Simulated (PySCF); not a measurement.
CH6O2Si2, SMILES `[C-]#[O+].[SiH3]O[SiH3]`.

Computed with PySCF, r2SCAN/6-311+G**, geometry: GFN2-xTB.

Cartesian coordinates (Å):

```
C1       4.3348   -0.1025   -0.0336
O2       3.2143   -0.0127    0.0222
Si3      0.3800    0.0644    0.0104
O4      -1.2368    0.1293   -0.0204
Si5     -2.8386   -0.0723   -0.0014
H6       0.7614   -0.2770    1.3805
H7       0.8228    1.4003   -0.3837
H8       0.7812   -0.9682   -0.9452
H9      -3.4056    1.2454   -0.2794
H10     -3.2003   -0.5608    1.3285
H11     -3.1681   -1.0473   -1.0401
```

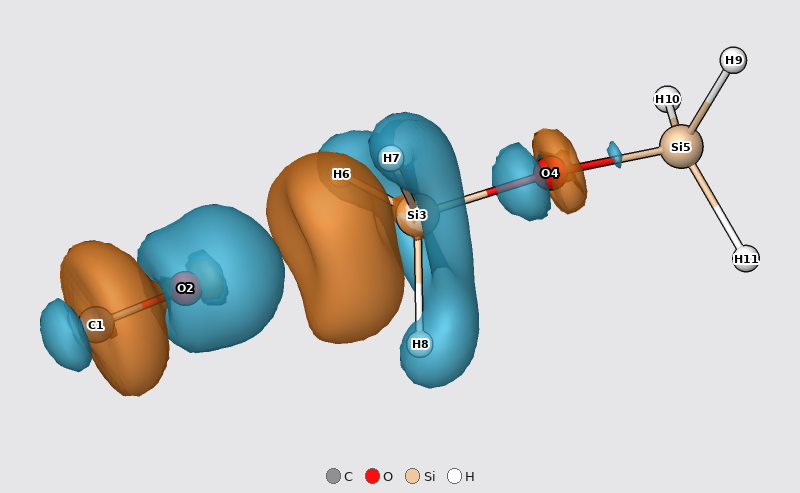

Density of the complex less the densities of the two fragments at the same geometry, ±0.0015 e/Å³ (light blue: gain, orange: loss). Fragment A: CO (atoms 1–2); fragment B: Si2H6O.

### Which way does charge flow?

Hirshfeld charges show 0.009 e passing from A to B. By Hirshfeld charges, electrons gather most on O2 (−0.006 e) and leave C1 most (+0.014 e); 0.04 e is displaced in all, which induces a dipole of 0.36 D.

### What is the interaction energy, and which contacts carry it?

The counterpoise-corrected interaction energy of the frozen fragments is +0.1 kcal/mol without dispersion correction and −0.2 kcal/mol with D3(BJ). The pair geometry is semi-empirical, not a minimum at this level. Contacts: O2···Si3, 2.83 Å, ρ = 0.011 a.u. The pose is a local one from a semi-empirical search, not shown to be the most stable.

Timing: the PySCF run behind this (11 atoms in its input) took 2 min (wall time) on one thread of Arm Neoverse V2. The host was shared with other jobs.
